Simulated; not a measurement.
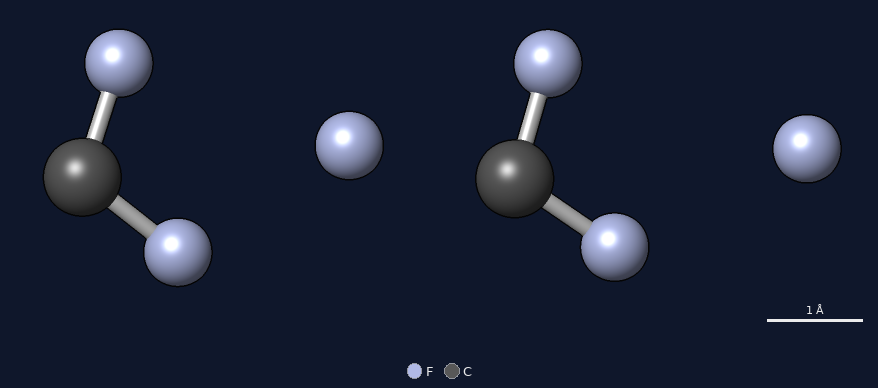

Two geometries of CF$_{3}$ (multiplicity 2), drawn at one scale. One is the start of a relaxation, the other its converged end. The picture is a ball-and-stick view, seen at a tilt.

These are results of UKS PBE0-D4/def2-TZVP, not measurements. (force threshold 0.005 eV/Å; at most 200 steps)

### Which geometry has the lower energy?

The right one is the relaxed one. The largest move after the best rigid fit is that of an F atom, 0.21 Å. Largest moves by element: F 0.21 Å, C 0.07 Å. Among the angles between lasting bonds that change: F–C–F 107.6° → 105.5°. After 5 accepted moves (6 points after the start) the energy has fallen by 3.28 kJ/mol. The largest force component goes from 0.37 to 0.0039 eV/Å. The line search rejected the trial step at point 3 of the run, counted from 0.

Limits of the set-up: the start holds two separate molecules, 2.2 Å apart at their closest, whose relative position is a soft coordinate.

Timing: the PBE0-D4/def2-TZVP run behind this (4 atoms in its input) took 43 s on 2 threads of Arm Neoverse V1. The command was `dft run in.yaml --threads 2 --pin off --events-out ev --progress --plain --max-ram 4352MiB`. The host was shared with other jobs. The program was a development build.
